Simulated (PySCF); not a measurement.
# C₃H₅BrFGa: core binding energies at several levels of theory, part 2 of 3

PySCF 2.14.0. Atoms count from 0. Earlier steps stand in the parts before.

**6. Core holes by ΔSCF: PBE, X2C**

The job: settings as JSON, then the geometry in Å.

```
{"job": {"kind": "xps", "xc": "PBE"}, "charge": 0, "multiplicity": 1}
C      2.393935     0.454570     0.438003
C      1.254606     0.317963    -0.246738
Br     1.214067     0.614814    -2.128044
Ga    -0.428823    -0.181444     0.606539
C     -2.231366    -0.425956    -0.076142
F     -0.142452    -0.424480     2.332615
H      2.379183     0.275630     1.518428
H      3.345288     0.736645    -0.025595
H     -2.877535    -0.878208     0.688315
H     -2.651678     0.549233    -0.366864
H     -2.217283    -1.064383    -0.971809
```

With the program's defaults for keys left out, this is: delta-SCF UKS PBE, pcX-2 on the ionised atom, pcseg-1 elsewhere, spin-free X2C.

The log of the run:

```text
ground state, core basis on atom 0 (C), 166 functions
  cycle   1  E = -4754.68131447  |g| = 7.87e-01
  cycle   2  E = -4753.92570707  |g| = 2.13e+00
  cycle   3  E = -4754.78023410  |g| = 3.91e-01
  cycle   4  E = -4754.81720803  |g| = 1.02e-01
  cycle   5  E = -4754.81911189  |g| = 4.03e-02
  cycle   6  E = -4754.81960312  |g| = 1.28e-02
  cycle   7  E = -4754.81964016  |g| = 5.20e-03
  cycle   8  E = -4754.81964709  |g| = 1.03e-03
  cycle   9  E = -4754.81964672  |g| = 3.48e-04
  E(ground) = -4754.82708453 Eh
hole in C 1s of atom 0
  cycle   1  E = -4743.58995532  |g| = 1.52e+00
  cycle   2  E = -4741.55321349  |g| = 2.42e+00
  cycle   3  E = -4743.87283455  |g| = 6.71e-01
  cycle   4  E = -4743.88089772  |g| = 7.34e-01
  cycle   5  E = -4744.16437059  |g| = 1.30e-01
  cycle   6  E = -4744.16980255  |g| = 7.86e-02
  cycle   7  E = -4744.17264810  |g| = 3.47e-02
  cycle   8  E = -4744.17311802  |g| = 8.49e-03
  cycle   9  E = -4744.17317274  |g| = 1.63e-03
  cycle  10  E = -4744.17317173  |g| = 8.40e-04
  cycle  11  E = -4744.17317223  |g| = 4.00e-04
  E(ion) = -4744.18073496 Eh   <S^2> = 0.7710   hole on atom = 1.000   binding energy = 289.702 eV
ground state, core basis on atom 1 (C), 166 functions
  cycle   1  E = -4754.82336196  |g| = 7.56e-02
  cycle   2  E = -4754.82201987  |g| = 7.64e-02
  cycle   3  E = -4754.82223216  |g| = 7.12e-02
  cycle   4  E = -4754.82354881  |g| = 7.51e-03
  cycle   5  E = -4754.82356769  |g| = 8.76e-04
  cycle   6  E = -4754.82356633  |g| = 3.39e-04
  E(ground) = -4754.83119760 Eh
hole in C 1s of atom 1
  cycle   1  E = -4743.55580202  |g| = 1.54e+00
  cycle   2  E = -4739.67466237  |g| = 2.92e+00
  cycle   3  E = -4743.68832686  |g| = 9.63e-01
  cycle   4  E = -4744.01155799  |g| = 5.67e-01
  cycle   5  E = -4744.11227697  |g| = 2.74e-01
  cycle   6  E = -4744.14577892  |g| = 8.24e-02
  cycle   7  E = -4744.14946592  |g| = 2.86e-02
  cycle   8  E = -4744.14970400  |g| = 1.59e-02
  cycle   9  E = -4744.14985470  |g| = 4.47e-03
  cycle  10  E = -4744.14986637  |g| = 1.45e-03
  cycle  11  E = -4744.14987064  |g| = 7.64e-04
  cycle  12  E = -4744.14987315  |g| = 3.70e-04
  E(ion) = -4744.15749404 Eh   <S^2> = 0.7808   hole on atom = 1.000   binding energy = 290.446 eV
ground state, core basis on atom 4 (C), 166 functions
  cycle   1  E = -4754.81830347  |g| = 7.76e-02
  cycle   2  E = -4754.81690262  |g| = 7.93e-02
  cycle   3  E = -4754.81749743  |g| = 6.35e-02
  cycle   4  E = -4754.81850842  |g| = 1.70e-02
  cycle   5  E = -4754.81859510  |g| = 2.49e-03
  cycle   6  E = -4754.81859546  |g| = 4.44e-04
  E(ground) = -4754.82621718 Eh
hole in C 1s of atom 4
  cycle   1  E = -4743.60125065  |g| = 1.52e+00
  cycle   2  E = -4739.96297693  |g| = 2.70e+00
  cycle   3  E = -4743.97823690  |g| = 5.21e-01
  cycle   4  E = -4744.07226968  |g| = 4.25e-01
  cycle   5  E = -4744.15039291  |g| = 1.96e-01
  cycle   6  E = -4744.17021502  |g| = 4.82e-02
  cycle   7  E = -4744.17152884  |g| = 1.16e-02
  cycle   8  E = -4744.17159407  |g| = 6.43e-03
  cycle   9  E = -4744.17161271  |g| = 3.66e-03
  cycle  10  E = -4744.17162155  |g| = 7.52e-04
  cycle  11  E = -4744.17162177  |g| = 6.51e-04
  cycle  12  E = -4744.17162114  |g| = 1.69e-04
  E(ion) = -4744.17924908 Eh   <S^2> = 0.7612   hole on atom = 1.000   binding energy = 289.719 eV
ground state, core basis on atom 5 (F), 166 functions
  cycle   1  E = -4754.86755521  |g| = 1.40e-01
  cycle   2  E = -4754.86607116  |g| = 1.07e-01
  cycle   3  E = -4754.86570029  |g| = 1.18e-01
  cycle   4  E = -4754.86785726  |g| = 7.36e-03
  cycle   5  E = -4754.86787003  |g| = 4.23e-03
  cycle   6  E = -4754.86787604  |g| = 7.75e-04
  cycle   7  E = -4754.86786922  |g| = 2.33e-04
  E(ground) = -4754.87475834 Eh
hole in F 1s of atom 5
  cycle   1  E = -4728.60359188  |g| = 2.62e+00
  cycle   2  E = -4727.90846030  |g| = 2.49e+00
  cycle   3  E = -4729.34019292  |g| = 5.50e-01
  cycle   4  E = -4729.31022690  |g| = 5.50e-01
  cycle   5  E = -4729.51779098  |g| = 1.69e-01
  cycle   6  E = -4729.52900016  |g| = 1.14e-01
  cycle   7  E = -4729.53661213  |g| = 3.67e-02
  cycle   8  E = -4729.53727755  |g| = 1.19e-02
  cycle   9  E = -4729.53735391  |g| = 4.45e-03
  cycle  10  E = -4729.53736593  |g| = 9.06e-04
  cycle  11  E = -4729.53736563  |g| = 1.45e-04
  E(ion) = -4729.54388444 Eh   <S^2> = 0.7543   hole on atom = 1.000   binding energy = 689.288 eV
```

Wall time 24 s (1 thread of Arm Neoverse V1, shared host); peak memory 0.61 GiB.

Binding energies by hole, beside the orbital energy of the ground state; the difference holds orbital relaxation and, for a density functional, its self-interaction error:

| hole | stands for | environment | ΔSCF (eV) | −ε (eV) | ⟨S²⟩ |
| --- | --- | --- | --- | --- | --- |
| C1s on C0 | C0 | terminal =CH2 carbon | 289.70 | 269.7 | 0.771 |
| C1s on C1 | C1 | fully substituted alkene carbon bonded to Br | 290.45 | 270.7 | 0.781 |
| C1s on C4 | C4 | methyl carbon bonded to Ga | 289.72 | 269.4 | 0.761 |
| F1s on F5 | F5 | fluorine bonded to Ga | 689.29 | 659.0 | 0.754 |

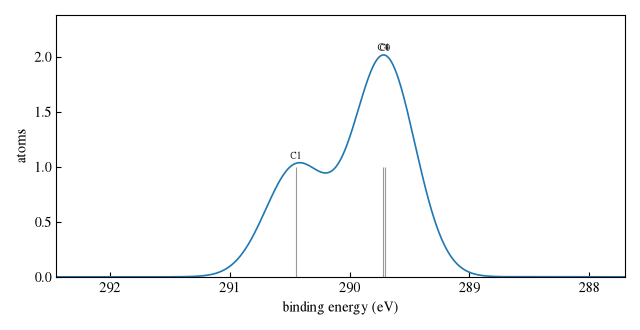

The C1s photoelectron lines, weighted by the number of atoms. Lines are broadened to a width of 0.60 eV (Gaussian).

**7. Core-electron binding energies: HF, X2C**

Same as in step 6 but for these lines:

```diff
@@ -1,2 +1,2 @@
-{"job": {"kind": "xps", "xc": "PBE"}, "charge": 0, "multiplicity": 1}
+{"job": {"kind": "xps", "xc": "HF"}, "charge": 0, "multiplicity": 1}
 C      2.393935     0.454570     0.438003
```

Level: delta-SCF UKS HF, pcX-2 on the ionised atom, pcseg-1 elsewhere, spin-free X2C.

The log of the run:

```text
ground state, core basis on atom 0 (C), 166 functions
  cycle   1  E = -4750.96783026  |g| = 6.41e-01
  cycle   2  E = -4751.04643527  |g| = 4.55e-01
  cycle   3  E = -4751.08589245  |g| = 6.08e-02
  cycle   4  E = -4751.08789392  |g| = 1.80e-02
  cycle   5  E = -4751.08801863  |g| = 5.11e-03
  cycle   6  E = -4751.08804147  |g| = 2.50e-03
  cycle   7  E = -4751.08804554  |g| = 7.64e-04
  cycle   8  E = -4751.08804601  |g| = 3.29e-04
  E(ground) = -4751.08804601 Eh
hole in C 1s of atom 0
  cycle   1  E = -4739.81816478  |g| = 1.49e+00
  cycle   2  E = -4740.11296419  |g| = 9.06e-01
  cycle   3  E = -4740.39593308  |g| = 1.24e-01
  cycle   4  E = -4740.40471158  |g| = 3.54e-02
  cycle   5  E = -4740.40621910  |g| = 2.24e-02
  cycle   6  E = -4740.40740864  |g| = 1.62e-02
  cycle   7  E = -4740.40837653  |g| = 1.24e-02
  cycle   8  E = -4740.40918625  |g| = 9.21e-03
  cycle   9  E = -4740.40995641  |g| = 4.72e-03
  cycle  10  E = -4740.41010366  |g| = 2.16e-03
  cycle  11  E = -4740.41012057  |g| = 7.92e-04
  cycle  12  E = -4740.41012286  |g| = 3.66e-04
  E(ion) = -4740.41012286 Eh   <S^2> = 0.9486   hole on atom = 1.000   binding energy = 290.561 eV
ground state, core basis on atom 1 (C), 166 functions
  cycle   1  E = -4751.09554733  |g| = 3.28e-02
  cycle   2  E = -4751.09570157  |g| = 8.88e-03
  cycle   3  E = -4751.09571594  |g| = 5.16e-03
  cycle   4  E = -4751.09572258  |g| = 3.93e-04
  E(ground) = -4751.09572258 Eh
hole in C 1s of atom 1
  cycle   1  E = -4739.79909377  |g| = 1.50e+00
  cycle   2  E = -4739.96816637  |g| = 1.09e+00
  cycle   3  E = -4740.38532731  |g| = 1.62e-01
  cycle   4  E = -4740.39869595  |g| = 4.17e-02
  cycle   5  E = -4740.40038821  |g| = 2.47e-02
  cycle   6  E = -4740.40185181  |g| = 1.97e-02
  cycle   7  E = -4740.40344911  |g| = 1.61e-02
  cycle   8  E = -4740.40525272  |g| = 1.25e-02
  cycle   9  E = -4740.40641987  |g| = 6.95e-03
  cycle  10  E = -4740.40681943  |g| = 2.75e-03
  cycle  11  E = -4740.40685789  |g| = 1.44e-03
  cycle  12  E = -4740.40687146  |g| = 1.10e-03
  cycle  13  E = -4740.40688126  |g| = 1.15e-03
  cycle  14  E = -4740.40687982  |g| = 1.13e-03
  cycle  15  E = -4740.40687455  |g| = 1.10e-03
  cycle  16  E = -4740.40685486  |g| = 9.95e-04
  cycle  17  E = -4740.40685484  |g| = 9.27e-04
  cycle  18  E = -4740.40685429  |g| = 7.14e-04
  cycle  19  E = -4740.40685304  |g| = 3.60e-04
  E(ion) = -4740.40685304 Eh   <S^2> = 1.0608   hole on atom = 1.000   binding energy = 290.859 eV
ground state, core basis on atom 4 (C), 166 functions
  cycle   1  E = -4751.08707999  |g| = 3.18e-02
  cycle   2  E = -4751.08722588  |g| = 1.23e-02
  cycle   3  E = -4751.08726068  |g| = 4.71e-03
  cycle   4  E = -4751.08726724  |g| = 6.93e-04
  cycle   5  E = -4751.08726746  |g| = 2.51e-04
  E(ground) = -4751.08726746 Eh
hole in C 1s of atom 4
  cycle   1  E = -4739.84963591  |g| = 1.49e+00
  cycle   2  E = -4740.21141264  |g| = 7.76e-01
  cycle   3  E = -4740.40875263  |g| = 9.79e-02
  cycle   4  E = -4740.41301895  |g| = 2.37e-02
  cycle   5  E = -4740.41359077  |g| = 1.61e-02
  cycle   6  E = -4740.41400899  |g| = 7.80e-03
  cycle   7  E = -4740.41415938  |g| = 2.61e-03
  cycle   8  E = -4740.41417511  |g| = 1.11e-03
  cycle   9  E = -4740.41417706  |g| = 4.29e-04
  E(ion) = -4740.41417706 Eh   <S^2> = 0.7864   hole on atom = 1.000   binding energy = 290.430 eV
ground state, core basis on atom 5 (F), 166 functions
  cycle   1  E = -4751.13779240  |g| = 3.99e-02
  cycle   2  E = -4751.13789577  |g| = 1.00e-02
  cycle   3  E = -4751.13790912  |g| = 5.04e-03
  cycle   4  E = -4751.13791283  |g| = 5.38e-04
  cycle   5  E = -4751.13791293  |g| = 2.04e-04
  E(ground) = -4751.13791293 Eh
hole in F 1s of atom 5
  cycle   1  E = -4724.88777566  |g| = 2.57e+00
  cycle   2  E = -4725.56894426  |g| = 1.18e+00
  cycle   3  E = -4725.79409661  |g| = 7.49e-02
  cycle   4  E = -4725.79566188  |g| = 1.77e-02
  cycle   5  E = -4725.79588352  |g| = 8.53e-03
  cycle   6  E = -4725.79593049  |g| = 3.21e-03
  cycle   7  E = -4725.79593823  |g| = 7.98e-04
  cycle   8  E = -4725.79593876  |g| = 3.11e-04
  E(ion) = -4725.79593876 Eh   <S^2> = 0.7611   hole on atom = 1.000   binding energy = 689.590 eV
```

It took 53 s on 1 thread of Arm Neoverse V1, shared host; peak memory 0.72 GiB.

The holes in one table. −ε is the ground-state orbital energy:

| hole | stands for | environment | ΔSCF (eV) | −ε (eV) | ⟨S²⟩ |
| --- | --- | --- | --- | --- | --- |
| C1s on C0 | C0 | terminal =CH2 carbon | 290.56 (doubtful) | 306.7 | 0.949 |
| C1s on C1 | C1 | fully substituted alkene carbon bonded to Br | 290.86 (doubtful) | 307.4 | 1.061 |
| C1s on C4 | C4 | methyl carbon bonded to Ga | 290.43 | 305.8 | 0.786 |
| F1s on F5 | F5 | fluorine bonded to Ga | 689.59 | 714.3 | 0.761 |

Doubtful: the ion did not converge, its hole moved, or its ⟨S²⟩ is well above 0.75.

**8. Core-electron binding energies: SCAN, X2C**

Same as in step 7 but for these lines:

```diff
@@ -1,2 +1,2 @@
-{"job": {"kind": "xps", "xc": "HF"}, "charge": 0, "multiplicity": 1}
+{"job": {"kind": "xps", "basis": "pcX-1"}, "charge": 0, "multiplicity": 1}
 C      2.393935     0.454570     0.438003
```

Method: delta-SCF UKS SCAN, pcX-1 on the ionised atom, pcseg-1 elsewhere, spin-free X2C.

The log of the run:

```text
ground state, core basis on atom 0 (C), 145 functions
  cycle   1  E = -4755.42467730  |g| = 7.43e-01
  cycle   2  E = -4754.96076682  |g| = 1.75e+00
  cycle   3  E = -4755.52015200  |g| = 2.92e-01
  cycle   4  E = -4755.54069582  |g| = 6.46e-02
  cycle   5  E = -4755.54160047  |g| = 2.34e-02
  cycle   6  E = -4755.54175795  |g| = 8.25e-03
  cycle   7  E = -4755.54177044  |g| = 3.65e-03
  cycle   8  E = -4755.54177501  |g| = 1.24e-03
  cycle   9  E = -4755.54177419  |g| = 4.79e-04
  E(ground) = -4755.94227141 Eh
hole in C 1s of atom 0
  cycle   1  E = -4744.27475851  |g| = 1.50e+00
  cycle   2  E = -4742.82284101  |g| = 2.11e+00
  cycle   3  E = -4744.62116390  |g| = 6.01e-01
  cycle   4  E = -4744.70725019  |g| = 5.23e-01
  cycle   5  E = -4744.85370207  |g| = 1.34e-01
  cycle   6  E = -4744.86141726  |g| = 4.82e-02
  cycle   7  E = -4744.86249589  |g| = 2.66e-02
  cycle   8  E = -4744.86276303  |g| = 6.57e-03
  cycle   9  E = -4744.86281645  |g| = 3.49e-03
  cycle  10  E = -4744.86283735  |g| = 2.51e-03
  cycle  11  E = -4744.86284739  |g| = 1.06e-03
  cycle  12  E = -4744.86285172  |g| = 4.45e-04
  E(ion) = -4745.26228346 Eh   <S^2> = 0.7962   hole on atom = 1.000   binding energy = 290.617 eV
ground state, core basis on atom 1 (C), 145 functions
  cycle   1  E = -4755.54034516  |g| = 5.80e-02
  cycle   2  E = -4755.53674928  |g| = 1.28e-01
  cycle   3  E = -4755.54112848  |g| = 9.58e-03
  cycle   4  E = -4755.54114341  |g| = 6.01e-03
  cycle   5  E = -4755.54115059  |g| = 2.19e-03
  cycle   6  E = -4755.54115751  |g| = 3.97e-04
  E(ground) = -4755.94162021 Eh
hole in C 1s of atom 1
  cycle   1  E = -4744.23861982  |g| = 1.52e+00
  cycle   2  E = -4742.73034345  |g| = 2.24e+00
  cycle   3  E = -4744.66247415  |g| = 6.07e-01
  cycle   4  E = -4744.78641091  |g| = 3.38e-01
  cycle   5  E = -4744.82576873  |g| = 1.69e-01
  cycle   6  E = -4744.83829768  |g| = 3.04e-02
  cycle   7  E = -4744.83872502  |g| = 1.29e-02
  cycle   8  E = -4744.83886227  |g| = 7.37e-03
  cycle   9  E = -4744.83893884  |g| = 4.48e-03
  cycle  10  E = -4744.83898219  |g| = 4.06e-03
  cycle  11  E = -4744.83901980  |g| = 2.08e-03
  cycle  12  E = -4744.83903636  |g| = 1.11e-03
  cycle  13  E = -4744.83903984  |g| = 4.29e-04
  E(ion) = -4745.23648532 Eh   <S^2> = 0.8296   hole on atom = 1.000   binding energy = 291.302 eV
ground state, core basis on atom 4 (C), 145 functions
  cycle   1  E = -4755.53995300  |g| = 4.74e-02
  cycle   2  E = -4755.53817368  |g| = 9.21e-02
  cycle   3  E = -4755.54046664  |g| = 1.21e-02
  cycle   4  E = -4755.54049542  |g| = 6.63e-03
  cycle   5  E = -4755.54050902  |g| = 1.76e-03
  cycle   6  E = -4755.54050519  |g| = 3.47e-04
  E(ground) = -4755.94089114 Eh
hole in C 1s of atom 4
  cycle   1  E = -4744.28898288  |g| = 1.50e+00
  cycle   2  E = -4743.03588140  |g| = 1.94e+00
  cycle   3  E = -4744.73048228  |g| = 4.81e-01
  cycle   4  E = -4744.80735233  |g| = 3.19e-01
  cycle   5  E = -4744.85419199  |g| = 1.29e-01
  cycle   6  E = -4744.86173316  |g| = 4.27e-02
  cycle   7  E = -4744.86244796  |g| = 1.96e-02
  cycle   8  E = -4744.86263084  |g| = 6.66e-03
  cycle   9  E = -4744.86266274  |g| = 1.94e-03
  cycle  10  E = -4744.86266296  |g| = 1.75e-03
  cycle  11  E = -4744.86266454  |g| = 9.06e-04
  cycle  12  E = -4744.86266511  |g| = 2.51e-04
  E(ion) = -4745.26225691 Eh   <S^2> = 0.7681   hole on atom = 1.000   binding energy = 290.580 eV
ground state, core basis on atom 5 (F), 145 functions
  cycle   1  E = -4755.53881125  |g| = 5.73e-02
  cycle   2  E = -4755.53817864  |g| = 7.14e-02
  cycle   3  E = -4755.53916994  |g| = 1.83e-02
  cycle   4  E = -4755.53920760  |g| = 1.10e-02
  cycle   5  E = -4755.53923552  |g| = 1.31e-03
  cycle   6  E = -4755.53923439  |g| = 5.52e-04
  cycle   7  E = -4755.53923691  |g| = 1.22e-04
  E(ground) = -4755.94229566 Eh
hole in F 1s of atom 5
  cycle   1  E = -4729.25415784  |g| = 2.58e+00
  cycle   2  E = -4729.05203682  |g| = 2.15e+00
  cycle   3  E = -4730.07039860  |g| = 3.78e-01
  cycle   4  E = -4730.10115976  |g| = 2.64e-01
  cycle   5  E = -4730.15087996  |g| = 6.04e-02
  cycle   6  E = -4730.15228814  |g| = 4.07e-02
  cycle   7  E = -4730.15337823  |g| = 4.72e-03
  cycle   8  E = -4730.15338347  |g| = 4.01e-03
  cycle   9  E = -4730.15339376  |g| = 1.05e-03
  cycle  10  E = -4730.15339397  |g| = 2.75e-04
  E(ion) = -4730.56224827 Eh   <S^2> = 0.7563   hole on atom = 1.000   binding energy = 690.626 eV
```

It took 30 s on 1 thread of Arm Neoverse V1, shared host; peak memory 0.47 GiB.

The holes in one table. −ε is the ground-state orbital energy:

| hole | stands for | environment | ΔSCF (eV) | −ε (eV) | ⟨S²⟩ |
| --- | --- | --- | --- | --- | --- |
| C1s on C0 | C0 | terminal =CH2 carbon | 290.62 | 274.2 | 0.796 |
| C1s on C1 | C1 | fully substituted alkene carbon bonded to Br | 291.30 | 275.2 | 0.830 |
| C1s on C4 | C4 | methyl carbon bonded to Ga | 290.58 | 273.8 | 0.768 |
| F1s on F5 | F5 | fluorine bonded to Ga | 690.63 | 664.7 | 0.756 |

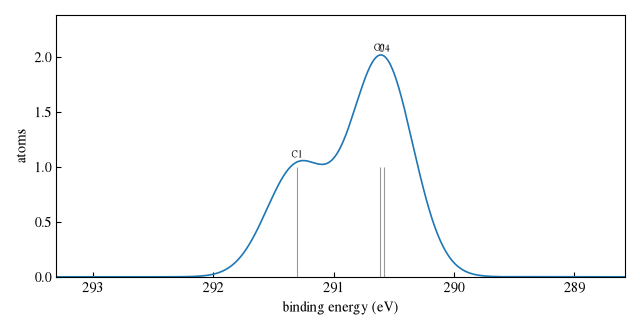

The C1s photoelectron lines, weighted by the number of atoms. Lines are broadened to a width of 0.60 eV (Gaussian).

**9. Core-electron binding energies: SCAN, X2C**

Same as in step 8 but for these lines:

```diff
@@ -1,2 +1,2 @@
-{"job": {"kind": "xps", "basis": "pcX-1"}, "charge": 0, "multiplicity": 1}
+{"job": {"kind": "xps", "basis": "def2-TZVP"}, "charge": 0, "multiplicity": 1}
 C      2.393935     0.454570     0.438003
```

Level: delta-SCF UKS SCAN, def2-TZVP on the ionised atom, pcseg-1 elsewhere, spin-free X2C.

The log of the run:

```text
ground state, core basis on atom 0 (C), 152 functions
  cycle   1  E = -4755.44150904  |g| = 7.48e-01
  cycle   2  E = -4754.98016641  |g| = 1.75e+00
  cycle   3  E = -4755.53874980  |g| = 2.97e-01
  cycle   4  E = -4755.55997805  |g| = 6.41e-02
  cycle   5  E = -4755.56084215  |g| = 2.57e-02
  cycle   6  E = -4755.56102311  |g| = 9.44e-03
  cycle   7  E = -4755.56104412  |g| = 3.50e-03
  cycle   8  E = -4755.56105222  |g| = 1.49e-03
  cycle   9  E = -4755.56104815  |g| = 4.61e-04
  E(ground) = -4755.96200470 Eh
hole in C 1s of atom 0
  cycle   1  E = -4744.29350686  |g| = 1.47e+00
  cycle   2  E = -4742.84930111  |g| = 1.99e+00
  cycle   3  E = -4744.59205006  |g| = 6.37e-01
  cycle   4  E = -4744.74652578  |g| = 4.67e-01
  cycle   5  E = -4744.85453299  |g| = 1.61e-01
  cycle   6  E = -4744.86689912  |g| = 4.35e-02
  cycle   7  E = -4744.86766019  |g| = 2.83e-02
  cycle   8  E = -4744.86797258  |g| = 6.79e-03
  cycle   9  E = -4744.86803489  |g| = 3.92e-03
  cycle  10  E = -4744.86806085  |g| = 2.85e-03
  cycle  11  E = -4744.86807439  |g| = 1.37e-03
  cycle  12  E = -4744.86807567  |g| = 5.97e-04
  cycle  13  E = -4744.86807665  |g| = 2.60e-04
  E(ion) = -4745.26756937 Eh   <S^2> = 0.7964   hole on atom = 1.000   binding energy = 291.010 eV
ground state, core basis on atom 1 (C), 152 functions
  cycle   1  E = -4755.56554449  |g| = 2.66e-02
  cycle   2  E = -4755.56505319  |g| = 4.95e-02
  cycle   3  E = -4755.56572118  |g| = 8.45e-03
  cycle   4  E = -4755.56573632  |g| = 3.53e-03
  cycle   5  E = -4755.56574630  |g| = 1.41e-03
  cycle   6  E = -4755.56574147  |g| = 2.66e-04
  E(ground) = -4755.96651136 Eh
hole in C 1s of atom 1
  cycle   1  E = -4744.26087343  |g| = 1.48e+00
  cycle   2  E = -4742.79607415  |g| = 2.09e+00
  cycle   3  E = -4744.60814194  |g| = 6.89e-01
  cycle   4  E = -4744.80532568  |g| = 2.96e-01
  cycle   5  E = -4744.83078766  |g| = 1.80e-01
  cycle   6  E = -4744.84569113  |g| = 3.50e-02
  cycle   7  E = -4744.84628367  |g| = 1.36e-02
  cycle   8  E = -4744.84645268  |g| = 8.25e-03
  cycle   9  E = -4744.84657821  |g| = 5.45e-03
  cycle  10  E = -4744.84664100  |g| = 5.48e-03
  cycle  11  E = -4744.84669393  |g| = 2.76e-03
  cycle  12  E = -4744.84672043  |g| = 1.30e-03
  cycle  13  E = -4744.84672147  |g| = 5.26e-04
  cycle  14  E = -4744.84672468  |g| = 1.84e-04
  E(ion) = -4745.24432172 Eh   <S^2> = 0.8366   hole on atom = 1.000   binding energy = 291.766 eV
ground state, core basis on atom 4 (C), 152 functions
  cycle   1  E = -4755.55986858  |g| = 2.04e-02
  cycle   2  E = -4755.55968006  |g| = 3.26e-02
  cycle   3  E = -4755.55996999  |g| = 7.46e-03
  cycle   4  E = -4755.55997182  |g| = 3.25e-03
  cycle   5  E = -4755.55997527  |g| = 9.28e-04
  cycle   6  E = -4755.55997842  |g| = 3.46e-04
  E(ground) = -4755.96069795 Eh
hole in C 1s of atom 4
  cycle   1  E = -4744.30673490  |g| = 1.46e+00
  cycle   2  E = -4742.97887614  |g| = 1.83e+00
  cycle   3  E = -4744.69251067  |g| = 5.43e-01
  cycle   4  E = -4744.81717000  |g| = 3.10e-01
  cycle   5  E = -4744.85721668  |g| = 1.37e-01
  cycle   6  E = -4744.86537199  |g| = 4.38e-02
  cycle   7  E = -4744.86603838  |g| = 2.08e-02
  cycle   8  E = -4744.86625365  |g| = 6.42e-03
  cycle   9  E = -4744.86628145  |g| = 2.84e-03
  cycle  10  E = -4744.86628376  |g| = 2.36e-03
  cycle  11  E = -4744.86628910  |g| = 7.48e-04
  cycle  12  E = -4744.86628712  |g| = 2.30e-04
  E(ion) = -4745.26596690 Eh   <S^2> = 0.7668   hole on atom = 1.000   binding energy = 291.018 eV
ground state, core basis on atom 5 (F), 152 functions
  cycle   1  E = -4755.59570582  |g| = 7.47e-02
  cycle   2  E = -4755.59366323  |g| = 1.35e-01
  cycle   3  E = -4755.59622578  |g| = 1.99e-02
  cycle   4  E = -4755.59628498  |g| = 6.10e-03
  cycle   5  E = -4755.59629850  |g| = 2.32e-03
  cycle   6  E = -4755.59629663  |g| = 5.73e-04
  cycle   7  E = -4755.59630018  |g| = 1.04e-04
  E(ground) = -4755.99918532 Eh
hole in F 1s of atom 5
  cycle   1  E = -4729.30048349  |g| = 2.47e+00
  cycle   2  E = -4729.12578106  |g| = 1.91e+00
  cycle   3  E = -4730.08650243  |g| = 4.23e-01
  cycle   4  E = -4730.14394875  |g| = 2.48e-01
  cycle   5  E = -4730.18571732  |g| = 6.87e-02
  cycle   6  E = -4730.18771578  |g| = 4.13e-02
  cycle   7  E = -4730.18881786  |g| = 4.36e-03
  cycle   8  E = -4730.18882146  |g| = 3.80e-03
  cycle   9  E = -4730.18883079  |g| = 1.16e-03
  cycle  10  E = -4730.18883167  |g| = 2.01e-04
  E(ion) = -4730.59788078 Eh   <S^2> = 0.7561   hole on atom = 1.000   binding energy = 691.205 eV
```

It took 34 s on 1 thread of Arm Neoverse V1, shared host; peak memory 0.47 GiB.

Binding energies by hole, beside the orbital energy of the ground state; the difference holds orbital relaxation and, for a density functional, its self-interaction error:

| hole | stands for | environment | ΔSCF (eV) | −ε (eV) | ⟨S²⟩ |
| --- | --- | --- | --- | --- | --- |
| C1s on C0 | C0 | terminal =CH2 carbon | 291.01 | 274.2 | 0.796 |
| C1s on C1 | C1 | fully substituted alkene carbon bonded to Br | 291.77 | 275.2 | 0.837 |
| C1s on C4 | C4 | methyl carbon bonded to Ga | 291.02 | 273.8 | 0.767 |
| F1s on F5 | F5 | fluorine bonded to Ga | 691.20 | 665.2 | 0.756 |

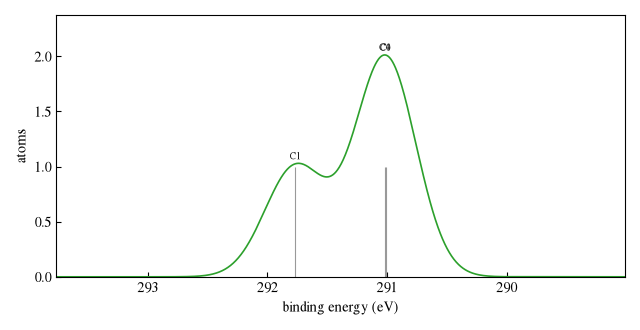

The C1s photoelectron lines, weighted by the number of atoms. Lines are broadened to a width of 0.60 eV (Gaussian).

(Part 2 of 3 ends here.)
